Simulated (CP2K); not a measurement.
# AuCOF (SMILES [O+]#[C-]->[Au][F]): GFN1-xTB

Aim: the vertical ionisation energy of AuCOF at GFN1-xTB, from 2 runs. 

The results are computed with CP2K 2026.2.

3 further runs of the same task are left out: 2 that didn't finish, 1 set aside as unsound or not needed.

### Step 1. Starting point

AuCOF has 4 atoms, charge 0, and is taken as a singlet. SMILES: `[O+]#[C-]->[Au][F]`. Geometry: a GFN2-xTB relaxation, a rough one for these elements and not checked as a minimum.

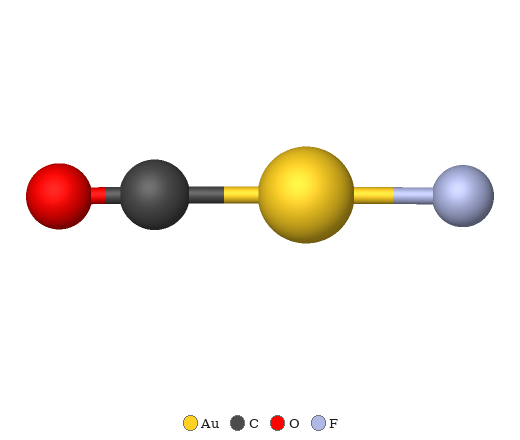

Viewed from a chosen angle; gold amber, carbon dark grey, oxygen red, fluorine light blue.

### Step 2. Energy and gradient at GFN1-xTB

Input file run.inp:

```
&GLOBAL
    PROJECT_NAME run
    RUN_TYPE ENERGY_FORCE
    PRINT_LEVEL MEDIUM
&END GLOBAL

&FORCE_EVAL
    METHOD QS
    &DFT
        &QS
            METHOD XTB
            EPS_DEFAULT 1.0E-10
            &XTB
                GFN_TYPE TBLITE
                &TBLITE
                    METHOD GFN1
                &END TBLITE
                CHECK_ATOMIC_CHARGES F
            &END XTB
        &END QS
        &POISSON
            PERIODIC NONE
            POISSON_SOLVER ANALYTIC
        &END POISSON
        &SCF
            SCF_GUESS ATOMIC
            EPS_SCF 1.0E-06
            MAX_SCF 150
            ADDED_MOS 8
            &DIAGONALIZATION
                ALGORITHM STANDARD
            &END DIAGONALIZATION
            &MIXING
                METHOD DIRECT_P_MIXING
                ALPHA 0.4
            &END MIXING
            &SMEAR ON
                METHOD FERMI_DIRAC
                ELECTRONIC_TEMPERATURE [K] 300
            &END SMEAR
        &END SCF
        &PRINT
            &MOMENTS
                PERIODIC F
                REFERENCE COM
                MAX_MOMENT 1
            &END MOMENTS
            &MO ON
                ENERGIES T
                OCCUPATION_NUMBERS T
                NDIGITS 6
                &EACH
                    QS_SCF 0
                &END EACH
                ADD_LAST NUMERIC
            &END MO
            &HIRSHFELD OFF
            &END HIRSHFELD
        &END PRINT
    &END DFT
    &SUBSYS
        &CELL
            ABC 8 8 12.8
            PERIODIC NONE
        &END CELL
        &COORD
            Au     3.989375     4.011445     5.865455
            C      3.998715     4.007605     7.658175
            O      4.016085     3.988555     8.789505
            F      3.983915     4.005415     4.010495
        &END COORD
    &END SUBSYS
    &PRINT
        &FORCES ON
        &END FORCES
    &END PRINT
&END FORCE_EVAL
```

The run is started by

```bash
OMP_NUM_THREADS=1 cp2k.psmp -i run.inp -o run.out
```

Output:

```text
CP2K| version string:                                       CP2K version 2026.2
[...]
 GLOBAL| Method name                                                        CP2K
[...]
 GLOBAL| Run type                                                   ENERGY_FORCE
[...]
                             - Atoms:                                          4
[...]
                             - Spherical basis functions:                     21
[...]
 Number of electrons:                                                         28
[...]
  *** SCF run converged in    14 steps ***
[...]
  Fermi energy:                                                -0.29758509466213
[...]
 TB_DIPOLE| Moment [Debye]         -0.02284923       0.05136110       1.49326615
 TB_DIPOLE| Derivative [a.u.]       0.00000000       0.00000000       0.00000000
[...]
 ENERGY| Total FORCE_EVAL ( QS ) energy [hartree]            -15.905040314630996
 FORCES| Atomic forces [hartree/bohr]
 FORCES|   Atom     x               y               z               |f|
 FORCES|      1 -2.40959514E-04  1.82584448E-04 -6.80393345E-03   6.81064674E-03
 FORCES|      2 -2.04469430E-04  3.21157427E-04 -1.92069060E-02   1.92106790E-02
 FORCES|      3  4.34275581E-04 -4.65424326E-04  3.74264803E-02   3.74318934E-02
 FORCES|      4  1.11533625E-05 -3.83175490E-05 -1.14156409E-02   1.14157107E-02
 FORCES| Sum    -2.64782499E-18  1.30781887E-18  4.28476699E-16
 FORCES| Total atomic force                                       4.28486876E-16
[...]
```

It took 1.4 s on 1 thread of Intel Xeon Platinum 8175M at 2.50GHz (Skylake/Cascade Lake), shared host; peak memory 0.19 GiB.

### Step 3. The doublet cation at the same level

Input file run.inp:

```
&GLOBAL
   PROJECT run
   RUN_TYPE ENERGY_FORCE
   PRINT_LEVEL MEDIUM
&END GLOBAL

&FORCE_EVAL
   METHOD QUICKSTEP
   &DFT
      CHARGE 1
      MULTIPLICITY 2
      SPIN_POLARIZED T
      &QS
         METHOD XTB
         EPS_DEFAULT 1.0E-10
         &XTB
            GFN_TYPE TBLITE
            &TBLITE
               METHOD GFN1
            &END TBLITE
            CHECK_ATOMIC_CHARGES F
         &END XTB
      &END QS
      &POISSON
         PERIODIC NONE
         POISSON_SOLVER ANALYTIC
      &END POISSON
      &SCF
         SCF_GUESS ATOMIC
         EPS_SCF 1.0E-06
         MAX_SCF 150
         ADDED_MOS 8
         &DIAGONALIZATION
            ALGORITHM STANDARD
         &END DIAGONALIZATION
         &MIXING
            METHOD DIRECT_P_MIXING
            ALPHA 0.4
         &END MIXING
         &SMEAR ON
            METHOD FERMI_DIRAC
            ELECTRONIC_TEMPERATURE [K] 300
         &END SMEAR
      &END SCF
      &PRINT
         &MOMENTS
            PERIODIC F
            REFERENCE COM
            MAX_MOMENT 1
         &END MOMENTS
         &MO ON
            ENERGIES T
            OCCUPATION_NUMBERS T
            NDIGITS 6
            &EACH
               QS_SCF 0
            &END EACH
            ADD_LAST NUMERIC
         &END MO
         &HIRSHFELD OFF
         &END HIRSHFELD
      &END PRINT
   &END DFT
   &SUBSYS
      &CELL
         ABC [angstrom] 8 8 12.8
         PERIODIC NONE
      &END CELL
      &COORD
         Au     3.989375     4.011445     5.865455
         C      3.998715     4.007605     7.658175
         O      4.016085     3.988555     8.789505
         F      3.983915     4.005415     4.010495
      &END COORD
   &END SUBSYS
   &PRINT
      &FORCES ON
      &END FORCES
   &END PRINT
&END FORCE_EVAL
```

The run is started by

```bash
OMP_NUM_THREADS=1 cp2k.psmp -i run.inp > run.out 2>&1
```

Output:

```text
CP2K| version string:                                       CP2K version 2026.2
[...]
 GLOBAL| Method name                                                        CP2K
[...]
 GLOBAL| Run type                                                   ENERGY_FORCE
[...]
                             - Atoms:                                          4
[...]
                             - Spherical basis functions:                     21
[...]
 Number of electrons:                                                         14
[...]
  *** SCF run converged in    44 steps ***
[...]
  Fermi energy:                                                -0.65631973493585
[...]
 TB_DIPOLE| Moment [Debye]         -0.01248288       0.03788190       2.14700596
 TB_DIPOLE| Derivative [a.u.]       0.00000000       0.00000000       0.00000000
[...]
 ENERGY| Total FORCE_EVAL ( QS ) energy [hartree]            -15.407342473426155
 FORCES| Atomic forces [hartree/bohr]
 FORCES|   Atom     x               y               z               |f|
 FORCES|      1 -5.40473091E-04  1.33170935E-04 -6.40111877E-02   6.40136079E-02
 FORCES|      2  7.70008562E-04 -6.88017450E-04  4.26433361E-02   4.26558366E-02
 FORCES|      3 -3.93348302E-04  4.51186276E-04 -1.10428070E-02   1.10590180E-02
 FORCES|      4  1.63812831E-04  1.03660239E-04  3.24106587E-02   3.24112384E-02
 FORCES| Sum     3.44234190E-18 -9.10729825E-18 -2.01227923E-16
 FORCES| Total atomic force                                       2.01463321E-16
[...]
```

Run time: 1.7 s. Hardware: 1 thread of Intel Xeon Platinum 8175M at 2.50GHz (Skylake/Cascade Lake), shared host; peak memory 0.19 GiB.

### Step 4. Results

At GFN1-xTB:

| quantity | value |
| --- | --- |
| singlet AuCOF: total energy | -15.90504 Eh |
| singlet AuCOF: dipole moment (from atomic charges alone) | 1.49 D |
| singlet AuCOF: HOMO energy | -9.54 eV |
| singlet AuCOF: LUMO energy | -7.18 eV |
| singlet AuCOF: HOMO–LUMO gap | 2.36 eV |
| singlet AuCOF: largest force on an atom | 1.925 eV/Å |
| doublet cation: total energy | -15.40734 Eh |
| doublet cation: HOMO energy (highest over α and β) | -18.04 eV |
| doublet cation: LUMO energy (lowest over α and β) | -17.68 eV |
| doublet cation: largest force on an atom | 3.292 eV/Å |
| vertical ionisation energy (to the doublet cation) | 13.543 eV |

What this shows: Removing an electron at fixed nuclei costs 13.54 eV (1307 kJ/mol). The largest force (singlet AuCOF) is 1.92 eV/Å: the shape isn't a stationary point for this species at this level. xTB total energies overstate such differences by several eV unless an empirical shift is taken off; none is applied here. The dipole (singlet AuCOF) comes from point charges on the atoms alone, without atomic dipoles, so it is partial.
